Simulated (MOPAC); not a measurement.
## Run report: TaHSClOF (charge −1), geometry relaxation (part 1 of 2)

- system: TaHSClOF, charge −1, multiplicity 2
- method: PM7, unrestricted, dispersion built in (MOPAC 23.2.5)

The geometry was optimised with PM7.

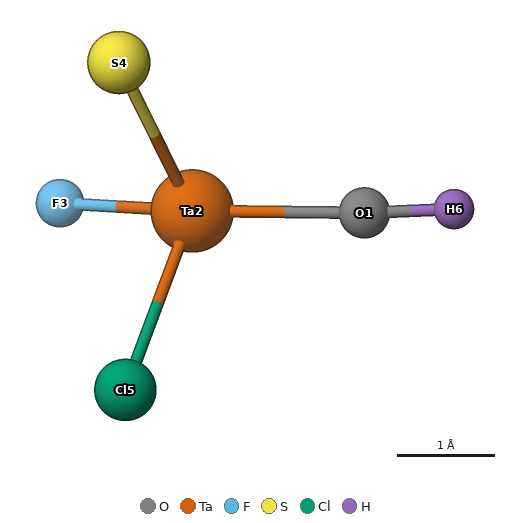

**Figure 1.** The starting structure (ball-and-stick view, seen at a tilt; atoms are numbered from 1 in the order of the input). Sticks mark near contacts. Bond lengths as drawn: Cl–Ta 2.30 Å, F–Ta 1.81 Å, H–O 0.95 Å, O–Ta 1.86 Å and S–Ta 2.27 Å.

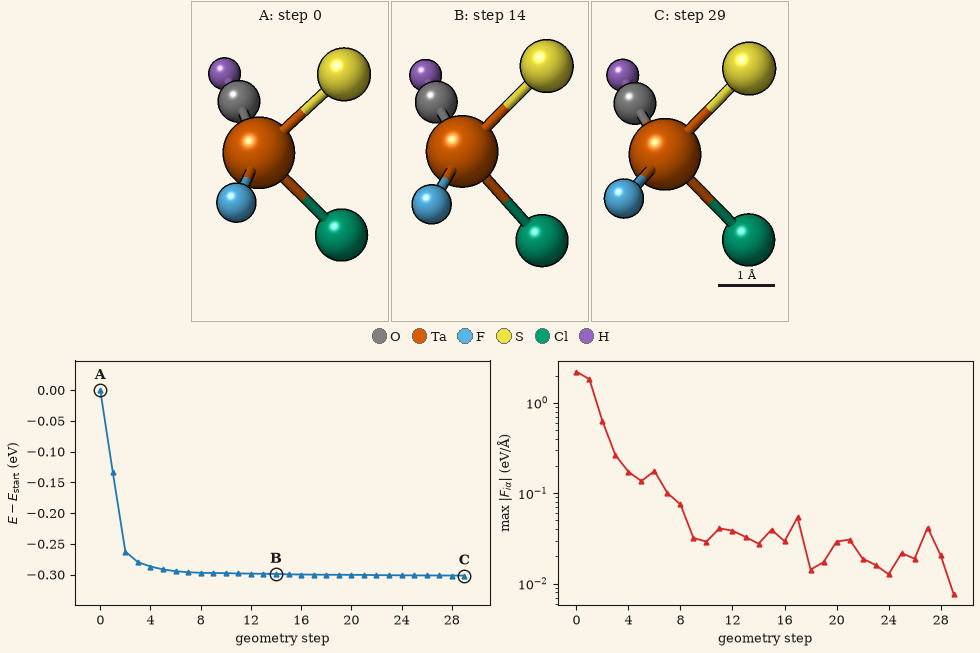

**Figure 2.** Frames of the relaxation (ball-and-stick view, seen at an oblique angle) above the curves, on which the letters mark them (steps are counted from 0).

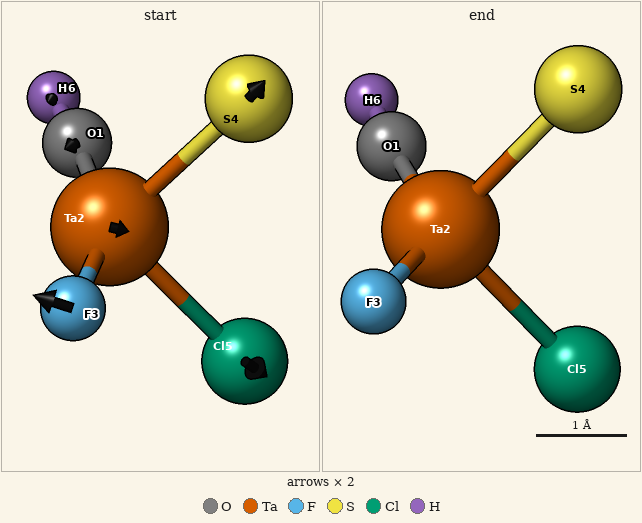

**Figure 3.** Before (left) and after (right) the relaxation, at one scale (ball-and-stick view, seen at an oblique angle). The black arrows give the displacements, magnified 2 times. Over 29 geometry steps the energy falls by 0.301 eV. Largest force component: 2.2 eV/Å at the start, 0.0077 eV/Å at the end. The atom that moves furthest after the best rigid fit is F3 (0.24 Å). Largest moves by element: F 0.24 Å, Cl 0.22 Å, S 0.15 Å, Ta 0.12 Å, O 0.09 Å, H 0.06 Å. Among the contacts that change: Ta2–Cl5 2.295 → 2.409 Å, Ta2–S4 2.273 → 2.367 Å, Ta2–F3 1.812 → 1.871 Å, O1–Ta2 1.859 → 1.867 Å. Among the angles that change: O1–Ta2–F3 155.8° → 139.4°, F3–Ta2–Cl5 98.2° → 108.8°, F3–Ta2–S4 98.7° → 103.2°. (Atoms are counted from 1 in the order of the input.)

The input that produced these results follows, with the program's output.

Input (calc.mop)
```
pm7 cycles=200 charge=-1 uhf gnorm=0.5 ef aux(precision=6) t=10m threads=1
ClFHOSTa optimise

O     -1.314658 1    -0.709754 1    -0.219566 1
Ta     0.434950 1    -0.138984 1     0.044993 1
F      2.231914 1    -0.327770 1     0.182767 1
S      0.075746 1     1.095739 1     1.919707 1
Cl     0.401851 1     1.625960 1    -1.421654 1
H     -2.181528 1    -1.080473 1    -0.322359 1
```

Launched with:
```bash
mopac calc.mop
```

Output
```
MOPAC v23.2.5
PM7 CALCULATION RESULTS

 *  PM7        - The PM7 Hamiltonian to be used
 *  UHF        - UNRESTRICTED HARTREE-FOCK CALCULATION
 *
 *
 *
 *                 CHARGE ON SYSTEM = -1
 *
 *
 *
 *  EF         - USE EF ROUTINE FOR MINIMUM SEARCH
 *  THREADS=1  - MULTI-THREADING NOT USED
 *  CYCLES=    - DO A MAXIMUM OF 200 STEPS
 *  GNORM      - EXIT WHEN GRADIENT NORM DROPS BELOW 0.500
 *  AUX        - OUTPUT AUXILIARY INFORMATION
pm7 cycles=200 charge=-1 uhf gnorm=0.5 ef aux(precision=6) t=10m threads=1
 ClFHOSTa optimise

   ATOM   CHEMICAL          X               Y               Z
  NUMBER   SYMBOL      (ANGSTROMS)     (ANGSTROMS)     (ANGSTROMS)

     1       O         -1.31465800  *  -0.70975400  *  -0.21956600  *
     2      Ta          0.43495000  *  -0.13898400  *   0.04499300  *
     3       F          2.23191400  *  -0.32777000  *   0.18276700  *
     4       S          0.07574600  *   1.09573900  *   1.91970700  *
     5      Cl          0.40185100  *   1.62596000  *  -1.42165400  *
     6       H         -2.18152800  *  -1.08047300  *  -0.32235900  *

          CARTESIAN COORDINATES

    NO.       ATOM           X           Y           Z

     1         O         -1.3147     -0.7098     -0.2196
     2        Ta          0.4350     -0.1390      0.0450
     3         F          2.2319     -0.3278      0.1828
     4         S          0.0757      1.0957      1.9197
     5        Cl          0.4019      1.6260     -1.4217
     6         H         -2.1815     -1.0805     -0.3224

           Empirical Formula: H O Ta F S Cl  =     6 atoms

      MOLECULAR POINT GROUP   :   C1

          UHF CALCULATION, NO. OF ALPHA ELECTRONS =   17
                           NO. OF BETA  ELECTRONS =   16

          Geometry optimization using EF

          DIAGONAL MATRIX USED AS START HESSIAN

 CYCLE:     1 TIME:   0.023 TIME LEFT: 10.00M  GRAD.:   103.254 HEAT: -265.2287
 CYCLE:     2 TIME:   0.039 TIME LEFT: 10.00M  GRAD.:    66.045 HEAT: -268.3085

 ALL CONVERGERS ARE NOW FORCED ON
 SHIFT=10, PULAY ON, CAMP-KING ON
 AND ITERATION COUNTER RESET

 CYCLE:     3 TIME:   0.625 TIME LEFT:  9.99M  GRAD.:    24.292 HEAT: -271.2807
 CYCLE:     4 TIME:   0.000 TIME LEFT:  9.99M  GRAD.:    13.984 HEAT: -271.6747
 CYCLE:     5 TIME:   0.008 TIME LEFT:  9.99M  GRAD.:     6.407 HEAT: -271.8395
 CYCLE:     6 TIME:   0.000 TIME LEFT:  9.99M  GRAD.:     5.871 HEAT: -271.9476
 CYCLE:     7 TIME:   0.008 TIME LEFT:  9.99M  GRAD.:     7.096 HEAT: -272.0161
 CYCLE:     8 TIME:   0.000 TIME LEFT:  9.99M  GRAD.:     4.025 HEAT: -272.0536
 CYCLE:     9 TIME:   0.008 TIME LEFT:  9.99M  GRAD.:     3.178 HEAT: -272.0756
 CYCLE:    10 TIME:   0.000 TIME LEFT:  9.99M  GRAD.:     1.695 HEAT: -272.0839
 CYCLE:    11 TIME:   0.008 TIME LEFT:  9.99M  GRAD.:     1.236 HEAT: -272.0898
 CYCLE:    12 TIME:   0.000 TIME LEFT:  9.99M  GRAD.:     1.572 HEAT: -272.0999
 CYCLE:    13 TIME:   0.008 TIME LEFT:  9.99M  GRAD.:     1.441 HEAT: -272.1069
 CYCLE:    14 TIME:   0.000 TIME LEFT:  9.99M  GRAD.:     1.300 HEAT: -272.1129
 CYCLE:    15 TIME:   0.000 TIME LEFT:  9.99M  GRAD.:     1.170 HEAT: -272.1162
 CYCLE:    16 TIME:   0.008 TIME LEFT:  9.99M  GRAD.:     1.728 HEAT: -272.1340
 CYCLE:    17 TIME:   0.000 TIME LEFT:  9.99M  GRAD.:     1.267 HEAT: -272.1397
 CYCLE:    18 TIME:   0.016 TIME LEFT:  9.99M  GRAD.:     1.897 HEAT: -272.1444
 CYCLE:    19 TIME:   0.000 TIME LEFT:  9.99M  GRAD.:     0.865 HEAT: -272.1492
 CYCLE:    20 TIME:   0.000 TIME LEFT:  9.99M  GRAD.:     0.755 HEAT: -272.1502
 CYCLE:    21 TIME:   0.008 TIME LEFT:  9.99M  GRAD.:     1.034 HEAT: -272.1522
 CYCLE:    22 TIME:   0.000 TIME LEFT:  9.99M  GRAD.:     1.069 HEAT: -272.1543
 CYCLE:    23 TIME:   0.008 TIME LEFT:  9.99M  GRAD.:     0.980 HEAT: -272.1632
 CYCLE:    24 TIME:   0.000 TIME LEFT:  9.99M  GRAD.:     0.794 HEAT: -272.1663
 CYCLE:    25 TIME:   0.008 TIME LEFT:  9.99M  GRAD.:     0.580 HEAT: -272.1698
 CYCLE:    26 TIME:   0.000 TIME LEFT:  9.99M  GRAD.:     0.859 HEAT: -272.1726
 CYCLE:    27 TIME:   0.008 TIME LEFT:  9.99M  GRAD.:     0.792 HEAT: -272.1746
 CYCLE:    28 TIME:   0.000 TIME LEFT:  9.99M  GRAD.:     1.313 HEAT: -272.1757
 CYCLE:    29 TIME:   0.008 TIME LEFT:  9.99M  GRAD.:     0.693 HEAT: -272.1783
 CYCLE:    30 TIME:   0.000 TIME LEFT:  9.99M  GRAD.:     0.256 HEAT: -272.1789

     GRADIENT =  0.25623 IS LESS THAN CUTOFF =  0.50000

 -------------------------------------------------------------------------------
 pm7 cycles=200 charge=-1 uhf gnorm=0.5 ef aux(precision=6) t=10m threads=1
 ClFHOSTa optimise

     GEOMETRY OPTIMISED USING EIGENVECTOR FOLLOWING (EF).
     SCF FIELD WAS ACHIEVED

                              PM7 CALCULATION

          FINAL HEAT OF FORMATION =       -272.17899 KCAL/MOL =   -1138.79690 KJ/MOL

          COSMO AREA              =        141.50 SQUARE ANGSTROMS
          COSMO VOLUME            =        135.65 CUBIC ANGSTROMS

          GRADIENT NORM           =          0.25623          =       0.10461 PER ATOM
          IONIZATION POTENTIAL    =          2.615141 EV
          ALPHA SOMO LUMO (EV)    =         -2.615  4.339
          BETA  SOMO LUMO (EV)    =         -4.588  2.293
          NO. OF ALPHA ELECTRONS  =         17
          NO. OF BETA  ELECTRONS  =         16
          MOLECULAR WEIGHT        =        284.4666         POINT GROUP:  C1

          MOLECULAR DIMENSIONS (Angstroms)

            Atom       Atom       Distance
            H     6    F     3     4.41617
           Cl     5    S     4     3.67176
            S     4    F     3     2.28019

          SCF CALCULATIONS        =         32

          WALL-CLOCK TIME         =      0.797 SECONDS
          COMPUTATION TIME        =      0.788 SECONDS

   ATOM   CHEMICAL          X               Y               Z
  NUMBER   SYMBOL      (ANGSTROMS)     (ANGSTROMS)     (ANGSTROMS)

     1       O         -1.23225374  *  -0.82279154  *  -0.24140885  *
     2      Ta          0.45061040  *  -0.06628433  *   0.04586835  *
     3       F          2.23618028  *  -0.59877651  *   0.22000415  *
     4       S          0.04262528  *   1.12129960  *   2.05193071  *
     5      Cl          0.32721136  *   1.72540939  *  -1.55988695  *
     6       H         -2.10872302  *  -1.16157845  *  -0.33462066  *

                             CARTESIAN COORDINATES

   1    O       -1.232253736    -0.822791542    -0.241408850
   2   Ta        0.450610400    -0.066284326     0.045868352
   3    F        2.236180277    -0.598776511     0.220004154
   4    S        0.042625279     1.121299602     2.051930705
   5   Cl        0.327211359     1.725409388    -1.559886952
   6    H       -2.108723023    -1.161578452    -0.334620665

           Empirical Formula: H O Ta F S Cl  =     6 atoms

      MOLECULAR POINT GROUP   :   C1

          ALPHA EIGENVALUES
 -33.09021 -24.64829 -20.89950 -19.87059 -12.99813 -10.85981 -10.39566  -9.41191
  -8.82014  -8.51184  -7.66815  -7.22279  -6.65682  -6.13474  -4.71789  -4.65721
  -2.61514   4.33937   5.60808   5.67001   5.97206   6.94963   7.44239   7.45215
   7.65577   7.82524   8.05579  10.37439  27.75540  27.83320  28.25282  77.83462
  77.83559  79.45486  79.50098  79.99670

           BETA EIGENVALUES
 -33.00243 -24.59127 -20.25027 -18.85318 -12.76241 -10.82171 -10.33788  -9.34583
  -8.63253  -8.36982  -7.62123  -6.93751  -6.58461  -5.76078  -4.64879  -4.58823
   2.29273   4.44757   5.69163   6.08652   6.26731   7.16642   7.44473   7.47509
   7.79474   7.95364   8.25619  10.58966  27.73049  28.13605  28.43332  77.85365
  77.85487  79.54862  79.59000  80.12963

              NET ATOMIC CHARGES AND DIPOLE CONTRIBUTIONS

  ATOM NO.   TYPE          CHARGE      No. of ELECS.   s-Pop       p-Pop       d-Pop
    1          O          -0.567287        6.5673     1.70340     4.86388
    2         Ta           0.421832        4.5782     1.54642     0.02037     3.01138
    3          F          -0.466375        7.4664     1.93697     5.52940
    4          S          -0.372293        6.3723     1.91472     4.45015     0.00742
    5         Cl          -0.311023        7.3110     1.96651     5.34037     0.00414
    6          H           0.295145        0.7049     0.70485
 DIPOLE           X         Y         Z       TOTAL
 POINT-CHG.    -2.349    -1.777    -1.239     3.195
 HYBRID         0.076    -1.095    -0.717     1.311
 SUM           -2.273    -2.872    -1.956     4.152

          ATOMIC ORBITAL ELECTRON POPULATIONS

     Atom    s        px        py        pz      x^2-y^2     xz        z^2       yz        xy
    1  O   1.70340   1.39329   1.72412   1.74648
    2 Ta   1.54642   0.01367   0.00394   0.00275   0.55050   0.58234   0.66370   0.71531   0.49952
    3  F   1.93697   1.81880   1.85954   1.85107
    4  S   1.91472   1.73450   1.43816   1.27749   0.00057   0.00258   0.00226   0.00118   0.00082
    5 Cl   1.96651   1.88259   1.71817   1.73962   0.00068   0.00033   0.00067   0.00180   0.00066
    6  H   0.70485

                    (SZ)    =    0.500000
                    (S**2)  =    0.763229

          ATOMIC ORBITAL SPIN POPULATIONS

    Atom   Total    s     px     py     pz   x^2-y^2  xz     z^2    yz     xy
         Atomic
    1  O  0.0184  0.020 -0.004 -0.002  0.005
    2 Ta  0.4011  0.360 -0.001 -0.000 -0.000  0.004  0.002  0.030  0.002  0.004
    3  F  0.0311  0.001  0.035 -0.002 -0.003
    4  S  0.3763 -0.003  0.018  0.061  0.300 -0.000  0.000  0.001 -0.000  0.000
    5 Cl  0.1350  0.006 -0.001  0.045  0.085  0.000  0.000  0.000  0.000  0.000
    6  H  0.0381  0.038

 *                    *
 * JOB ENDED NORMALLY *
 *                    *

 TOTAL JOB TIME:             0.80 SECONDS

 == MOPAC DONE ==
```

Trajectory as extended XYZ (Å, eV, eV/Å), 30 frames, from step=0 to step=29
```
6
Properties=species:S:1:pos:R:3:forces:R:3 step=0 energy=-11.50141
O    -1.3147   -0.7098   -0.2196   -0.7368  -0.5374  -0.1705
Ta    0.4350   -0.1390    0.0450   -0.6354  -2.1161  -0.5725
F     2.2319   -0.3278    0.1828    1.7169  -0.2529   0.0105
S     0.0757    1.0957    1.9197   -0.4298   1.2531   2.2096
Cl    0.4019    1.6260   -1.4217   -0.0020   1.4597  -1.4674
H    -2.1815   -1.0805   -0.3224    0.0871   0.1937  -0.0097
6
Properties=species:S:1:pos:R:3:forces:R:3 step=1 energy=-11.63496
O    -1.3266   -0.7230   -0.2307    0.0995  -0.2570  -0.0494
Ta    0.4291   -0.1866    0.0240    0.0951   1.8229   1.3003
F     2.2681   -0.3257    0.1949    0.2125  -0.1789  -0.1103
S     0.0662    1.1514    2.0625    0.1493  -0.9336  -1.2669
Cl    0.4052    1.6866   -1.5113    0.0000  -0.3994   0.1919
H    -2.1790   -1.0727   -0.3236   -0.5564  -0.0539  -0.0655
6
Properties=species:S:1:pos:R:3:forces:R:3 step=2 energy=-11.76384
O    -1.3287   -0.7360   -0.2534    0.4628  -0.0452   0.1581
Ta    0.4264   -0.1620    0.0667   -0.0409   0.6288  -0.2568
F     2.2763   -0.3425    0.1651    0.0460  -0.0965  -0.0534
S     0.0691    1.1146    2.0160   -0.0585  -0.0680   0.0369
Cl    0.4054    1.6870   -1.5248    0.0058  -0.3782   0.2278
H    -2.1878   -1.0726   -0.3330   -0.4152  -0.0410  -0.1124
6
Properties=species:S:1:pos:R:3:forces:R:3 step=3 energy=-11.78093
O    -1.3180   -0.7429   -0.2377   -0.2407  -0.2229  -0.0507
Ta    0.4241   -0.1407    0.0544    0.2635  -0.0576   0.1069
F     2.2775   -0.3539    0.1678   -0.0421  -0.0739  -0.0693
S     0.0664    1.1063    2.0179   -0.0882   0.0846   0.2202
Cl    0.4071    1.6604   -1.5088   -0.0124   0.1524  -0.2150
H    -2.1990   -1.0753   -0.3480    0.1200   0.1174   0.0078
6
Properties=species:S:1:pos:R:3:forces:R:3 step=4 energy=-11.78808
O    -1.3214   -0.7505   -0.2434    0.1730  -0.0465   0.0310
Ta    0.4264   -0.1376    0.0587   -0.0889   0.0174   0.0494
F     2.2762   -0.3597    0.1609   -0.0045  -0.0672  -0.0500
S     0.0637    1.1059    2.0299   -0.0540   0.0063   0.0897
Cl    0.4076    1.6623   -1.5204   -0.0120   0.0383  -0.1037
H    -2.1989   -1.0711   -0.3510   -0.0136   0.0516  -0.0164
```
